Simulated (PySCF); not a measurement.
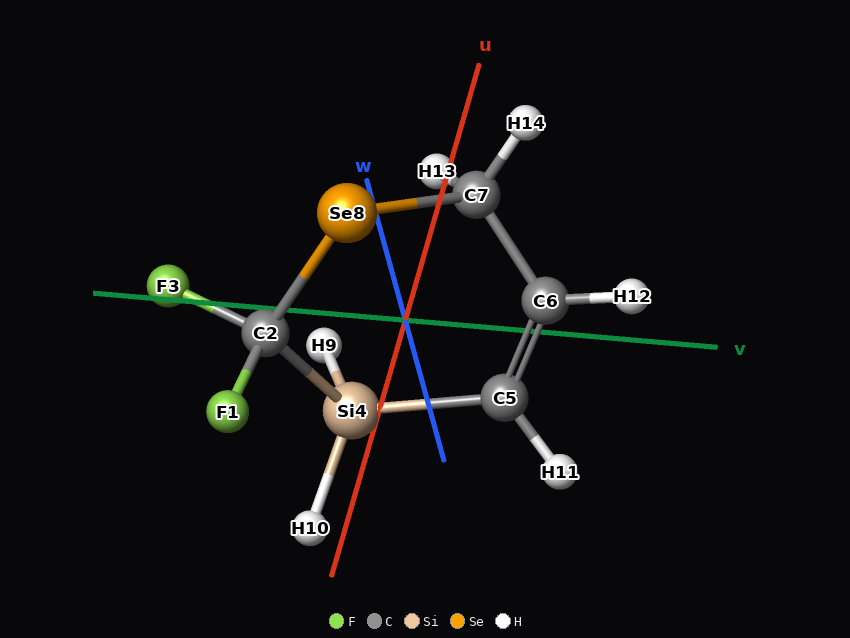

The lines u, v and w are the principal axes of the static dipole polarisability. The geometry was computed by an optimisation with GFN2-xTB. No frequency run is at hand to confirm it as a minimum. Computed with B3LYP/def2-SVPD (PySCF 2.14.0).

Along which axis is the molecule most polarisable, and along which least?

Most along u, least along w.

Give the three principal values.

u 117.1, v 103.7, w 81.1 bohr³; mean 100.7, anisotropy 31.5 bohr³.

The geometry is semi-empirical. Around Se, Si such bond lengths and angles can be off by a tenth of an ångström or more and by several degrees, and values that hang on the shape move with them.

The TDDFT B3LYP/def2-SVPD run behind this (14 atoms in its input) took 64 s on one thread of Arm Neoverse V2, with a peak memory of 0.9 GiB. The host was shared, so the time is rough.
